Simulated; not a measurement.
# Bands of 2H-MoSe₂ 4 layers, 2H (AA') along high-symmetry lines in an electric field

2H-MoSe₂ 4 layers, 2H (AA'), with a = 3.278 Å in the plane. A PBE calculation by the program (a plane-wave cutoff of 420 eV and 18 × 18 × 1 k-points). The field stands at right angles to the layer. Each panel has its zero at its own valence-band top.

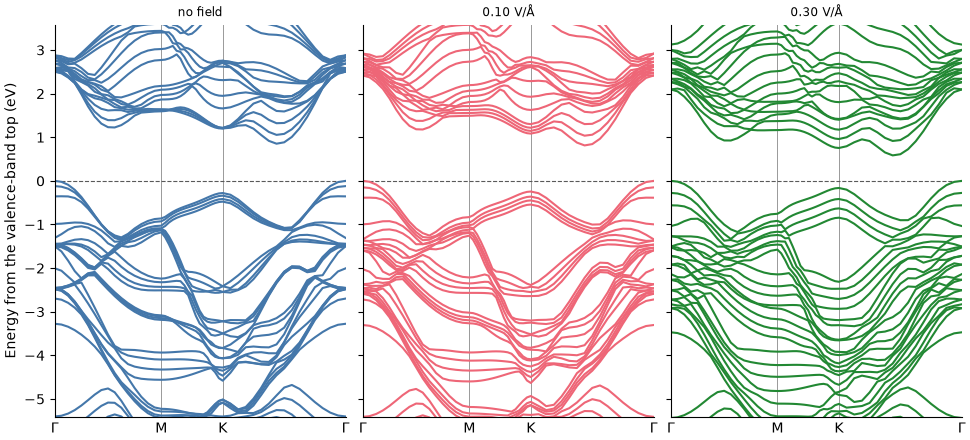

```
   field  gap on the path (eV)  smallest vertical gap (eV)  valence top                               conduction bottom
no field                  0.85                        1.48            Γ  between K and Γ (about 44 % of the way from K)
0.10 V/Å                  0.81                        1.33            Γ  between K and Γ (about 44 % of the way from K)
0.30 V/Å                  0.58                        0.92            Γ  between K and Γ (about 44 % of the way from K)
```

The gap on this path is largest with no field, 0.85 eV, and smallest with 0.30 V/Å, 0.58 eV. PBE as a rule gives too small a gap, so the measured one is probably larger. Spin–orbit coupling isn't included.

What the underlying runs cost (PBE-D3(BJ), MoSe2, 12 atoms, k-mesh 18×18×1, cutoff 420 eV), all on 4 threads of Intel Xeon 6975P-C (Granite Rapids), shared host:

| run | runs | wall time |
| --- | --- | --- |
| SCF, bands and DOS | 1 | 54 s |
| SCF and bands | 2 | 57 s each |
